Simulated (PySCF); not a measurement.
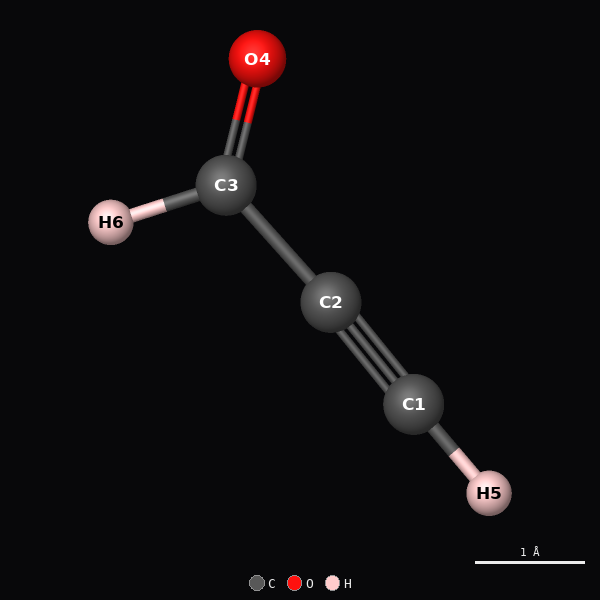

Numbered structure. The geometry was computed by an optimisation with PBE0-D3(BJ)/def2-SVP. No frequency run is at hand to confirm it as a minimum.

List the bonds and their lengths.

| bond | length (Å) | order |
| --- | --- | --- |
| C1–C2 | 1.213 | triple |
| C1–H5 | 1.076 | single |
| C2–C3 | 1.451 | single |
| C3–O4 | 1.203 | double |
| C3–H6 | 1.117 | single |

Timing: the PBE0-D3(BJ)/def2-SVP geometry optimisation behind this (6 atoms in its input) took 5.3 s on one thread (processor not recorded).
